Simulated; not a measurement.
# C: one candidate of a structure search, part 2 of 4

Aim: relax a trial structure of C and see where it ends, then test the end with a random kick.

DFT PBE, scalar-relativistic, plane waves, PAW. Earlier steps stand in the parts before.

## Step 4: A loose first relaxation

input.yaml reads:

```yaml
crystal:
  lattice:
    - [2.62980019, 0.0, 0.0]
    - [0.0, 2.99415918, 0.0]
    - [-0.12804574, 0.0, 2.72162965]
  atoms:
    - { symbol: C, position: [0.868235, 0.90007, 0.748025] }
    - { symbol: C, position: [0.5, 0.15688002, 0.0] }
    - { symbol: C, position: [0.131765, 0.90007, 0.251975] }
    - { symbol: C, position: [0.0, 0.46047002, 0.0] }
basis:
  ecutwfc: 420
kpoints:
  mp_grid: { grid: [6, 6, 6] }
hamiltonian:
  xc: pbe
scf:
  occupations: { method: gaussian, width: 0.1 }
  lower_state_search: "off"
output:
  forces: true
  stress: true
  eigenvalues: true
relax:
  adjacent_minimum: "off"
  f_tol: 0.04
  max_steps: 70
  cell: { stress_tol: 0.4 }
```

Run with:

```console
> dft run input.yaml --threads 1 --pin off --max-ram 2560MiB --backend cpu --events-out ev --progress --plain --runs-dir out
```

What it wrote:

```text
Warning: RAYON_NUM_THREADS=1 ignored (pool sized by the plan → 1); use --threads N
Engine: dft, aarch64-unknown-linux-gnu
Pseudopotentials: kind: paw
Pseudopotential: C, paw, valence charge 4, recommended cutoff 420 eV (normal), C.paw
Functional definition: PBE
  parameter kappa = 0.804
  parameter beta = 0.06672455060314922
  exchange = pbe_x(kappa = kappa, mu = beta*pi^2/3)
  correlation = pbe_c(beta = beta)
Crystal: 4 atoms, lattice volume = 21.430 Å³
Basis set: ecut = 420 eV, 419 PW (Γ), exchange–correlation on 36×48×40 points (8 copies of the dense FFT grid, shifted against one another)
Bands: 12, of which v1, the nominal top of the filled ones, is band 8 counted from 1 (7 counted from 0)
Symmetry: 2 space group operations
Space group: P2 (ITA 3), of the structure as read, at distance tolerance 2.8e-5 Å
k-points: 80 of 216 (time reversal used)
Non-local potential: C, projectors of the file, l = 0: 2, l = 1: 2, l = 2: 1
PAW form: soft (Blöchl's): semilocal exchange-correlation on the pseudo side does not see the compensation charge
PAW one-centre angular grid: C, 110 points (default); XC on 64 Gauss nodes
Initial density: superposition of atomic densities (neutral atoms: chi_scale 0, normalization atom), corrected by the library's trained network
Initial wavefunctions: pseudopotential atomic-orbital guess
Functional: x = pbe(κ = 0.804, μ = 0.2195149727645171), c = pbe(β = 0.06672455060314922)
SCF iter   1: F=—  HF=-993.127067 eV  |F-HF|=—  |Δ(HF+E_count)|=         —  Δρ=2.80e-2  dr2=1.05e-1  ethr=1.77e-3  ⟨swp⟩=6.1  Hψ=5728  notcnv=0
preconditioner: auto → none  [metal: Δε(μ)=0.040 eV  Ē_g=16.038 eV  σ=0.100 eV  W_gap=0.22  n_scr=6 (ndim 8)  ℏωp=32.1 eV  f_vac=0.000  D(μ)=0.66/eV (n_scr^D=4)  sad-step TF]
SCF iter   2: F=—  HF=-993.108387 eV  |F-HF|=—  |Δ(HF+E_count)|=   1.87e-2  Δρ=1.49e-2  dr2=2.76e-2  ethr=6.58e-4  ⟨swp⟩=1.6  Hψ=1650  notcnv=0  defer=2
SCF iter   3: F=—  HF=-993.104038 eV  |F-HF|=—  |Δ(HF+E_count)|=   4.35e-3  Δρ=3.35e-3  dr2=2.81e-3  ethr=1.72e-4  ⟨swp⟩=2.5  Hψ=1757  notcnv=0  defer=2
SCF iter   4: F=—  HF=-993.103251 eV  |F-HF|=—  |Δ(HF+E_count)|=   7.87e-4  Δρ=8.07e-4  dr2=8.88e-5  ethr=1.75e-5  ⟨swp⟩=2.0  Hψ=1477  notcnv=0  defer=2
SCF iter   5: F=—  HF=-993.103267 eV  |F-HF|=—  |Δ(HF+E_count)|=   1.64e-5  Δρ=3.91e-4  dr2=2.89e-5  ethr=5.55e-7  ⟨swp⟩=2.0  Hψ=1518  notcnv=0  defer=3
SCF iter   6: F=—  HF=-993.103263 eV  |F-HF|=—  |Δ(HF+E_count)|=   4.68e-6  Δρ=6.83e-5  dr2=3.52e-7  ethr=1.81e-7  ⟨swp⟩=2.1  Hψ=1434  notcnv=0  defer=3
SCF iter   7: F=-993.103263 eV  HF=-993.103263 eV  |F-HF|=5.72e-9  |Δ(HF+E_count)|=   3.72e-7  Δρ=1.45e-5  dr2=1.49e-8  ethr=6.25e-10  ⟨swp⟩=6.3  Hψ=4703  notcnv=0
SCF 1 converged in 7 iterations: F = -993.103263 eV  dr2 = 1.49e-8
relax step   1: F+E_penalty+E_count = -993.10326319 eV  Δ(F+E_penalty+E_count) = +0.000e0 eV  max|allowed force component| = 5.972e0 eV/Å  Δτ_max = 0.0000 Å  P = +87.384 GPa  Ω = 21.430 Å³  (7 SCF iters, dr2 threshold 1.00e-7 eV, accepted)
Crystal: 4 atoms, lattice volume = 23.074 Å³
Basis set: ecut = 420 eV, 457 PW (Γ), exchange–correlation on 36×48×40 points (8 copies of the dense FFT grid, shifted against one another)
Initial density: handed on by an earlier stage of this run
Initial wavefunctions: those handed on with the density
iter 1 solved again at ethr=3.67e-4 eV; its pass at ethr=3.10e-3 eV (dr2=5.88e-2 eV) is discarded
SCF iter   1: F=—  HF=-994.944783 eV  |F-HF|=—  |Δ(HF+E_count)|=         —  Δρ=1.77e-2  dr2=5.82e-2  ethr=3.67e-4  ⟨swp⟩=1.0  Hψ=8774  notcnv=0
preconditioner: auto → none  [metal: Δε(μ)=0.102 eV  Ē_g=15.373 eV  σ=0.100 eV  W_gap=0.49  n_scr=6 (ndim 8)  ℏωp=30.9 eV  f_vac=0.000  D(μ)=0.33/eV (n_scr^D=0)]
SCF iter   2: F=—  HF=-994.931772 eV  |F-HF|=—  |Δ(HF+E_count)|=   1.30e-2  Δρ=7.58e-3  dr2=7.94e-3  ethr=3.64e-4  ⟨swp⟩=3.0  Hψ=1760  notcnv=0
SCF iter   3: F=—  HF=-994.931339 eV  |F-HF|=—  |Δ(HF+E_count)|=   4.33e-4  Δρ=1.24e-3  dr2=1.61e-4  ethr=4.96e-5  ⟨swp⟩=2.3  Hψ=1622  notcnv=0
SCF iter   4: F=—  HF=-994.931395 eV  |F-HF|=—  |Δ(HF+E_count)|=   5.59e-5  Δρ=2.71e-4  dr2=6.14e-6  ethr=1.00e-6  ⟨swp⟩=2.6  Hψ=1629  notcnv=0
iter 5 did not close the SCF: its close was put off for the readings that it lacked (scf_convergence_deferred on its scf_iter line)
SCF iter   5: F=-994.931400 eV  HF=-994.931400 eV  |F-HF|=4.92e-8  |Δ(HF+E_count)|=   5.08e-6  Δρ=4.34e-5  dr2=2.38e-7  ethr=3.84e-8  ⟨swp⟩=2.8  Hψ=1620  notcnv=0
SCF iter   6: F=-994.931401 eV  HF=-994.931401 eV  |F-HF|=3.75e-9  |Δ(HF+E_count)|=   1.13e-7  Δρ=7.82e-6  dr2=7.07e-9  ethr=1.49e-9  ⟨swp⟩=3.0  Hψ=3927  notcnv=0
SCF 2 converged in 6 iterations: F = -994.931401 eV  dr2 = 7.07e-9
relax step   2: F+E_penalty+E_count = -994.93140051 eV  Δ(F+E_penalty+E_count) = -1.828e0 eV  max|allowed force component| = 3.533e0 eV/Å  Δτ_max = 0.0396 Å  P = +44.534 GPa  Ω = 23.074 Å³  energy of the carried Pulay correction = -1.007e-2 eV  (6 SCF iters, dr2 threshold 4.00e-7 eV, accepted)
Crystal: 4 atoms, lattice volume = 24.200 Å³
Basis set: ecut = 420 eV, 481 PW (Γ), exchange–correlation on 36×48×40 points (8 copies of the dense FFT grid, shifted against one another)
iter 1 solved again at ethr=5.85e-4 eV; its pass at ethr=3.10e-3 eV (dr2=9.35e-2 eV) is discarded
SCF iter   1: F=—  HF=-995.994916 eV  |F-HF|=—  |Δ(HF+E_count)|=         —  Δρ=2.16e-2  dr2=9.28e-2  ethr=5.85e-4  ⟨swp⟩=1.0  Hψ=8804  notcnv=0
preconditioner: auto → none  [insulator: Δε(μ)=0.296 eV  Ē_g=14.861 eV  σ=0.100 eV  W_gap=0.67  n_scr=6 (ndim 8)  ℏωp=30.2 eV  f_vac=0.000  D(μ)=0.19/eV (n_scr^D=0)  ε∞_Penn≈5.1]
SCF iter   2: F=—  HF=-995.969506 eV  |F-HF|=—  |Δ(HF+E_count)|=   2.54e-2  Δρ=8.28e-3  dr2=8.28e-3  ethr=5.80e-4  ⟨swp⟩=2.8  Hψ=1766  notcnv=0
SCF iter   3: F=—  HF=-995.968945 eV  |F-HF|=—  |Δ(HF+E_count)|=   5.60e-4  Δρ=2.02e-3  dr2=3.58e-4  ethr=5.17e-5  ⟨swp⟩=2.1  Hψ=1617  notcnv=0
SCF iter   4: F=—  HF=-995.969044 eV  |F-HF|=—  |Δ(HF+E_count)|=   9.87e-5  Δρ=2.93e-4  dr2=7.49e-6  ethr=2.24e-6  ⟨swp⟩=2.0  Hψ=1568  notcnv=0
iter 5 did not close the SCF: its close was put off for the readings that it lacked (scf_convergence_deferred on its scf_iter line)
SCF iter   5: F=-995.969049 eV  HF=-995.969049 eV  |F-HF|=1.61e-7  |Δ(HF+E_count)|=   4.78e-6  Δρ=5.90e-5  dr2=3.14e-7  ethr=4.68e-8  ⟨swp⟩=2.8  Hψ=1636  notcnv=0
SCF iter   6: F=-995.969049 eV  HF=-995.969049 eV  |F-HF|=3.39e-9  |Δ(HF+E_count)|=   2.11e-7  Δρ=8.07e-6  dr2=8.04e-9  ethr=1.96e-9  ⟨swp⟩=2.5  Hψ=3729  notcnv=0
the search or the solves at the SCF's close seem to have found levels that the self-consistency loop had missed (the run counts 1). By its estimate they hold under 1e-12 electrons; where the run keeps them, the occupations were computed again with them
SCF 3 converged in 6 iterations: F = -995.969049 eV  dr2 = 8.04e-9
relax step   3: F+E_penalty+E_count = -995.96904899 eV  Δ(F+E_penalty+E_count) = -1.038e0 eV  max|allowed force component| = 1.442e0 eV/Å  Δτ_max = 0.0502 Å  P = +17.135 GPa  Ω = 24.200 Å³  energy of the carried Pulay correction = -1.655e-2 eV  (6 SCF iters, dr2 threshold 4.00e-7 eV, accepted)
[... from here on, the SCF cycles and remarks between the steps are left out ...]
relax step   4: F+E_penalty+E_count = -996.20628726 eV  Δ(F+E_penalty+E_count) = -2.372e-1 eV  max|allowed force component| = 1.655e0 eV/Å  Δτ_max = 0.0300 Å  P = +5.759 GPa  Ω = 24.945 Å³  energy of the carried Pulay correction = -2.067e-2 eV  (6 SCF iters, dr2 threshold 4.00e-7 eV, accepted)
relax step   5: F+E_penalty+E_count = -996.43823739 eV  Δ(F+E_penalty+E_count) = -2.320e-1 eV  max|allowed force component| = 2.086e0 eV/Å  Δτ_max = 0.0339 Å  P = -2.730 GPa  Ω = 25.668 Å³  energy of the carried Pulay correction = -2.454e-2 eV  (6 SCF iters, dr2 threshold 4.00e-7 eV, accepted)
relax step   6: F+E_penalty+E_count = -996.77630004 eV  Δ(F+E_penalty+E_count) = -3.381e-1 eV  max|allowed force component| = 1.708e0 eV/Å  Δτ_max = 0.0430 Å  P = -2.398 GPa  Ω = 25.724 Å³  energy of the carried Pulay correction = -2.484e-2 eV  (6 SCF iters, dr2 threshold 4.00e-7 eV, accepted)
relax step   7: F+E_penalty+E_count = -997.02013857 eV  Δ(F+E_penalty+E_count) = -2.438e-1 eV  max|allowed force component| = 1.109e0 eV/Å  Δτ_max = 0.0565 Å  P = -0.613 GPa  Ω = 25.601 Å³  energy of the carried Pulay correction = -2.419e-2 eV  (6 SCF iters, dr2 threshold 4.00e-7 eV, accepted)
relax step   8: F+E_penalty+E_count = -997.05148094 eV  Δ(F+E_penalty+E_count) = -3.134e-2 eV  max|allowed force component| = 1.635e0 eV/Å  Δτ_max = 0.0463 Å  P = -1.253 GPa  Ω = 25.316 Å³  energy of the carried Pulay correction = -2.267e-2 eV  (6 SCF iters, dr2 threshold 4.00e-7 eV, accepted)
relax step   9: F+E_penalty+E_count = -997.13798914 eV  Δ(F+E_penalty+E_count) = -8.651e-2 eV  max|allowed force component| = 2.749e-1 eV/Å  Δτ_max = 0.0442 Å  P = -0.410 GPa  Ω = 25.223 Å³  energy of the carried Pulay correction = -2.217e-2 eV  (6 SCF iters, dr2 threshold 4.00e-7 eV, accepted)
relax step  10: F+E_penalty+E_count = -997.15999366 eV  Δ(F+E_penalty+E_count) = -2.200e-2 eV  max|allowed force component| = 3.023e-1 eV/Å  Δτ_max = 0.0076 Å  P = -0.984 GPa  Ω = 25.183 Å³  energy of the carried Pulay correction = -2.196e-2 eV  (6 SCF iters, dr2 threshold 4.00e-7 eV, accepted)
relax step  11: F+E_penalty+E_count = -997.20940859 eV  Δ(F+E_penalty+E_count) = -4.941e-2 eV  max|allowed force component| = 1.383e0 eV/Å  Δτ_max = 0.0250 Å  P = +0.872 GPa  Ω = 24.856 Å³  energy of the carried Pulay correction = -2.019e-2 eV  (6 SCF iters, dr2 threshold 4.00e-7 eV, accepted)
relax step  12: F+E_penalty+E_count = -997.48589354 eV  Δ(F+E_penalty+E_count) = -2.765e-1 eV  max|allowed force component| = 2.998e0 eV/Å  Δτ_max = 0.0535 Å  P = -2.724 GPa  Ω = 24.522 Å³  energy of the carried Pulay correction = -1.835e-2 eV  (6 SCF iters, dr2 threshold 4.00e-7 eV, accepted)
relax step  13: F+E_penalty+E_count = -998.26305594 eV  Δ(F+E_penalty+E_count) = -7.772e-1 eV  max|allowed force component| = 3.042e0 eV/Å  Δτ_max = 0.0986 Å  P = -5.159 GPa  Ω = 23.841 Å³  energy of the carried Pulay correction = -1.452e-2 eV  (6 SCF iters, dr2 threshold 4.00e-7 eV, accepted)
relax step  14: F+E_penalty+E_count = -998.03080946 eV  Δ(F+E_penalty+E_count) = +2.322e-1 eV  max|allowed force component| = 6.385e0 eV/Å  Δτ_max = 0.1630 Å  P = +20.946 GPa  Ω = 22.905 Å³  energy of the carried Pulay correction = -9.071e-3 eV  (6 SCF iters, dr2 threshold 4.00e-7 eV, rejected (line search))
relax step  15: F+E_penalty+E_count = -998.69310057 eV  Δ(F+E_penalty+E_count) = -4.300e-1 eV  max|allowed force component| = 9.965e-1 eV/Å  Δτ_max = 0.0650 Å  P = -4.279 GPa  Ω = 23.625 Å³  energy of the carried Pulay correction = -1.328e-2 eV  (7 SCF iters, accepted)
relax step  16: F+E_penalty+E_count = -998.77446321 eV  Δ(F+E_penalty+E_count) = -8.136e-2 eV  max|allowed force component| = 1.096e-1 eV/Å  Δτ_max = 0.0287 Å  P = -8.329 GPa  Ω = 24.014 Å³  energy of the carried Pulay correction = -1.551e-2 eV  (6 SCF iters, dr2 threshold 4.00e-7 eV, accepted)
relax step  17: F+E_penalty+E_count = -998.79113546 eV  Δ(F+E_penalty+E_count) = -1.667e-2 eV  max|allowed force component| = 1.136e-1 eV/Å  Δτ_max = 0.0034 Å  P = +0.347 GPa  Ω = 23.481 Å³  energy of the carried Pulay correction = -1.245e-2 eV  (6 SCF iters, dr2 threshold 4.00e-7 eV, accepted)
relax step  18: F+E_penalty+E_count = -998.79322416 eV  Δ(F+E_penalty+E_count) = -2.089e-3 eV  max|allowed force component| = 3.657e-3 eV/Å  Δτ_max = 0.0026 Å  P = -0.069 GPa  Ω = 23.496 Å³  energy of the carried Pulay correction = -1.254e-2 eV  (6 SCF iters, dr2 threshold 4.00e-7 eV, accepted)
relax step  19: F+E_penalty+E_count = -998.84072832 eV  Δ(F+E_penalty+E_count) = -4.750e-2 eV  max|allowed force component| = 1.999e-2 eV/Å  Δτ_max = 0.0000 Å  P = +2.127 GPa  Ω = 23.496 Å³  stress off target by 4.52e0 GPa  SCF on the basis re-selected at this cell (its energy is not comparable with the rows above)  (6 SCF iters)
relax step  20: F+E_penalty+E_count = -998.84197127 eV  Δ(F+E_penalty+E_count) = -1.243e-3 eV  max|allowed force component| = 5.748e-3 eV/Å  Δτ_max = 0.0013 Å  P = +0.097 GPa  Ω = 23.644 Å³  energy of the carried Pulay correction = -9.407e-4 eV  (6 SCF iters, dr2 threshold 4.00e-7 eV, accepted)
relax step  21: F+E_penalty+E_count = -998.84308883 eV  Δ(F+E_penalty+E_count) = -1.118e-3 eV  max|allowed force component| = 5.652e-3 eV/Å  Δτ_max = 0.0000 Å  P = +0.125 GPa  Ω = 23.644 Å³  stress off target by 4.42e-1 GPa  SCF on the basis re-selected at this cell (its energy is not comparable with the rows above)  (7 SCF iters)
relax step  22: F+E_penalty+E_count = -998.84304660 eV  Δ(F+E_penalty+E_count) = +4.223e-5 eV  max|allowed force component| = 1.840e-4 eV/Å  Δτ_max = 0.0001 Å  P = +0.008 GPa  Ω = 23.654 Å³  energy of the carried Pulay correction = -6.709e-5 eV  (6 SCF iters, dr2 threshold 4.00e-7 eV, accepted)
iter 1 solved again at ethr=4.27e-8 eV; its pass at ethr=3.10e-3 eV (dr2=6.83e-6 eV) is discarded
SCF iter   1: F=—  HF=-998.843056 eV  |F-HF|=—  |Δ(HF+E_count)|=         —  Δρ=6.70e-6  dr2=1.02e-9  ethr=4.27e-8  ⟨swp⟩=3.2  Hψ=8082  notcnv=0
eigensolver tolerance schedule: the retry pair's looser diagonalisation over-reported the residual by 6706.71 of it (diagonalisation noise at 0.10 of the residual, at the tolerance the schedule requests for it); recorded, not acted on — ethr = c·dr2/N_el stays at c = 1.0e-1
preconditioner: auto → none  [insulator: Δε(μ)=1.110 eV  Ē_g=14.881 eV  σ=0.100 eV  W_gap=1.00  n_scr=4 (ndim 8)  ℏωp=30.5 eV  f_vac=0.000  D(μ)=0.00/eV (n_scr^D=0)  ε∞_Penn≈5.2]
SCF iter   2: F=—  HF=-998.843057 eV  |F-HF|=—  |Δ(HF+E_count)|=   1.10e-6  Δρ=3.35e-6  dr2=2.44e-10  ethr=6.37e-12  ⟨swp⟩=2.9  Hψ=1900  notcnv=0
iter 3 did not close the SCF: its close was put off for the readings that it lacked (scf_convergence_deferred on its scf_iter line)
SCF iter   3: F=-998.843057 eV  HF=-998.843057 eV  |F-HF|=7.96e-12  |Δ(HF+E_count)|=   2.54e-9  Δρ=3.11e-7  dr2=6.58e-12  ethr=1.52e-12  ⟨swp⟩=2.0  Hψ=1599  notcnv=0
iter 4 did not close the SCF: its close was put off for the readings that it lacked (scf_convergence_deferred on its scf_iter line)
SCF iter   4: F=-998.843057 eV  HF=-998.843057 eV  |F-HF|=2.27e-13  |Δ(HF+E_count)|=  8.53e-12  Δρ=8.53e-8  dr2=4.15e-13  ethr=1.00e-12  ⟨swp⟩=1.0  Hψ=960  notcnv=0
iter 5 did not close the SCF: its close was put off for the readings that it lacked (scf_convergence_deferred on its scf_iter line)
SCF iter   5: F=-998.843057 eV  HF=-998.843057 eV  |F-HF|=2.27e-13  |Δ(HF+E_count)|=  4.55e-13  Δρ=4.04e-8  dr2=9.35e-14  ethr=1.00e-12  ⟨swp⟩=1.0  Hψ=960  notcnv=0
iter 6 did not close the SCF: its close was put off for the readings that it lacked (scf_convergence_deferred on its scf_iter line)
SCF iter   6: F=-998.843057 eV  HF=-998.843057 eV  |F-HF|=0.00e0  |Δ(HF+E_count)|=  3.41e-13  Δρ=6.57e-9  dr2=3.34e-15  ethr=1.00e-12  ⟨swp⟩=1.0  Hψ=960  notcnv=0
SCF iter   7: F=-998.843057 eV  HF=-998.843057 eV  |F-HF|=0.00e0  |Δ(HF+E_count)|=    0.00e0  Δρ=4.35e-10  dr2=1.60e-17  ethr=1.00e-12  ⟨swp⟩=1.0  Hψ=2243  notcnv=0
SCF 23 converged in 7 iterations: F = -998.843057 eV  dr2 = 1.60e-17
relax step  23: F+E_penalty+E_count = -998.84305698 eV  Δ(F+E_penalty+E_count) = -1.038e-5 eV  max|allowed force component| = 1.634e-4 eV/Å  Δτ_max = 0.0000 Å  P = +0.008 GPa  Ω = 23.654 Å³  stress off target by 2.88e-2 GPa  SCF on the basis re-selected at this cell (its energy is not comparable with the rows above)  (7 SCF iters)
basis re-selected at this cell: Δ(F+E_penalty+E_count) = -1.038e-5 eV, ΔP = +0.001 GPa vs the last step (what re-selecting the basis moved, of the pressure what is left beyond the Pulay correction that the steps carried, after the strain that the cell walked since its last selection, with what the two solves' SCF thresholds leave and, on support functions, any second-order correction that the steps lacked; it is no measure of the basis error at this ecutwfc). This SCF's stress stands 2.88e-2 GPa from its target on what of the cell is left free (relax.cell.stress_tol is 4.00e-1 GPa) and its largest allowed force component is 1.63e-4 eV/Å (relax.f_tol is 4.00e-2 eV/Å): within both
SCF converged after 7 iterations
Free energy (F): -998.843057 eV
Harris-Foulkes:  -998.843057 eV  (|F-HF|=0.00e0)
Internal energy: -998.843057 eV  (E = F + TS)
E sigma→0 (E₀):  -998.843057 eV
Fermi energy:    14.205512 eV
--- Per-component energies (eV) ---
  E_band       = 65.489241
  E_kinetic    = 361.216567
  E_local      = -248.931360  (includes V_loc(G=0)·N_el)
  E_nonlocal   = 106.860146
  E_hartree    = 55.439391
  E_xc         = -192.907056
  E_vxc        = -239.381177  (∫ρ·V_xc dr)
  E_paw        = -395.709787  (= ΣΔE_a)
  E_vpaw       = -25.153743  (= ΣTr[D̂ρ^β])
  E_aug_tail   = 0.000024  (compensation charges beyond the density's cutoff)
  E_ewald      = -684.810983
  E_smearing   = -0.000000  (= −TS)
  E_closure    = -0.000000  (closes the sum)
  Σ components = -998.843057   (vs F -998.843057, Δ=0.00e0)
--- Forces (eV/Å), atoms counted from 1 ---
  atom   1  C     -0.00010400     0.00000192     0.00013029
  atom   2  C      0.00000000    -0.00016336    -0.00000000
  atom   3  C      0.00010400     0.00000192    -0.00013029
  atom   4  C      0.00000000     0.00015953    -0.00000000
  max |Σ_I F_I| component: 7.07e-10 eV/Å
--- Stress (GPa, compression-positive) ---
       -0.006036      -0.000000      -0.001169
       -0.000000       0.001948      -0.000000
       -0.001169      -0.000000       0.028738
  P = ⅓ Tr σ = 0.0082 GPa (0.082 kbar)
--- Band table (eV; the first three rows and the last of 80) ---
  k-point 0: bands = ["-8.5313", "0.7062", "3.4956", "3.4968", "6.8019", "9.1706", "9.1710", "13.1481", "17.1477", "17.1481", "20.8405", "22.2394"]
  k-point 1: bands = ["-8.2038", "-0.7817", "3.8373", "3.8939", "7.5388", "9.3310", "9.5384", "11.4150", "16.7006", "18.9070", "20.2830", "22.0429"]
  k-point 2: bands = ["-7.2531", "-3.1755", "4.3971", "4.8452", "8.1127", "8.7904", "9.7650", "10.0809", "17.2021", "19.0163", "21.3949", "21.4249"]
  k-point 79: bands = ["0.5859", "0.5859", "0.8685", "0.8685", "2.1976", "2.1976", "7.9214", "7.9215", "20.5742", "20.5742", "20.7149", "20.7149"]
--- Relaxed structure (20 steps of the walk, 19 accepted, 3 SCFs on fresh bases) ---
  F+E_penalty+E_count = -998.84305698 eV   max|allowed force component| = 1.634e-4 eV/Å   (the final SCF, on the basis selected at the relaxed cell)
  cell:  # Å, volume = 23.6542 Å³
    - [2.45143922013529, 0.0, 0.05186094130861247]
    - [0.0, 3.1060408464165983, 0.0]
    - [-0.06568942922801166, 0.0, 3.105166683430591]
  atoms:
    - { symbol: C, position: [0.7500006229787515, 0.8543724389681812, 0.6458089117689687] }
    - { symbol: C, position: [0.49999999999999994, 0.20856627769964955, 0.0] }
    - { symbol: C, position: [0.24999937702124844, 0.8543724389681812, 0.35419108823103157] }
    - { symbol: C, position: [0.0, 0.5001788843639882, 0.0] }
```

It took 76 s on 1 thread of Arm Neoverse V1, shared host; peak memory 0.29 GiB.

The steps of the relaxation:

```
step  energy from step 1 (eV/cell)  largest force component (eV/Å)  pressure (GPa)  volume (Å³)
   1                        0.0000                          5.9717           87.38        21.43
   2                       -1.8281                          3.5327           44.53        23.07
   3                       -2.8658                          1.4417           17.13        24.20
   4                       -3.1030                          1.6548            5.76        24.95
   5                       -3.3350                          2.0861           -2.73        25.67
   6                       -3.6730                          1.7084           -2.40        25.72
   7                       -3.9169                          1.1093           -0.61        25.60
   8                       -3.9482                          1.6345           -1.25        25.32
   9                       -4.0347                          0.2749           -0.41        25.22
  10                       -4.0567                          0.3023           -0.98        25.18
  11                       -4.1061                          1.3829            0.87        24.86
  12                       -4.3826                          2.9979           -2.72        24.52
  13                       -5.1598                          3.0424           -5.16        23.84
  14                       -4.9275                          6.3855           20.95        22.91
  15                       -5.5898                          0.9965           -4.28        23.62
  16                       -5.6712                          0.1096           -8.33        24.01
  17                       -5.6879                          0.1136            0.35        23.48
  18                       -5.6900                          0.0037           -0.07        23.50
  19                       -5.7375                          0.0200            2.13        23.50
  20                       -5.7387                          0.0057            0.10        23.64
  21                       -5.7398                          0.0057            0.13        23.64
  22                       -5.7398                          0.0002            0.01        23.65
  23                       -5.7398                          0.0002            0.01        23.65
```

Step 1 is the start. Steps 19, 21, 23 each repeat the geometry before them on a plane-wave basis chosen anew, so the energy can jump there without any move. Step 14 was tried and not accepted.

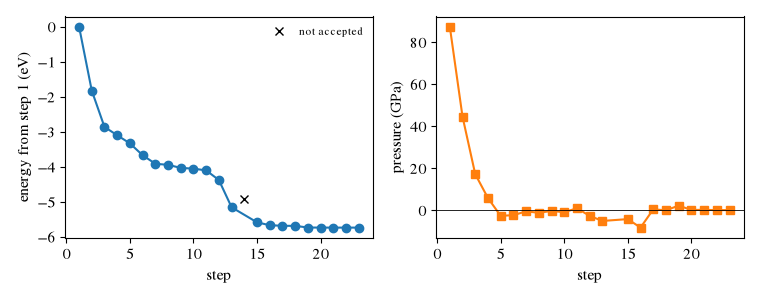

Energy and pressure along the relaxation.

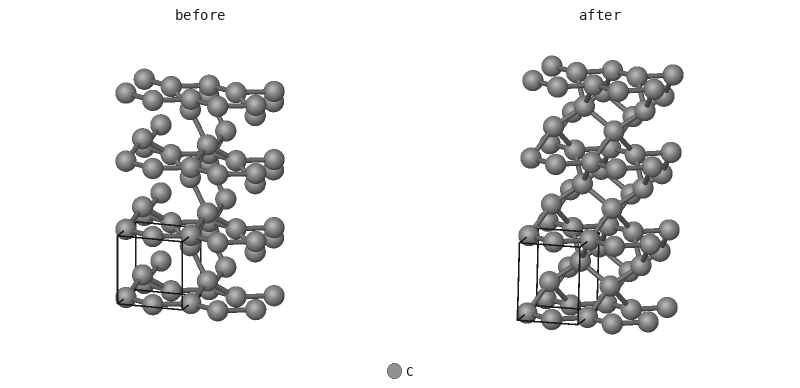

Before and after, at one scale.

|  | before | after | change |
| --- | --- | --- | --- |
| a (Å) | 2.630 | 2.452 | -6.8 % |
| b (Å) | 2.994 | 3.106 | +3.7 % |
| c (Å) | 2.725 | 3.106 | +14.0 % |
| β (°) | 92.69 | 90.00 | -2.9 % |
| volume (Å³/atom) | 5.36 | 5.91 | +10.4 % |
| shortest distance (Å) | 1.436 | 1.524 | +6.1 % |
| space group (0.01 Å) | P2 | P4_322 | changed |

(Part 2 of 4 ends here.)
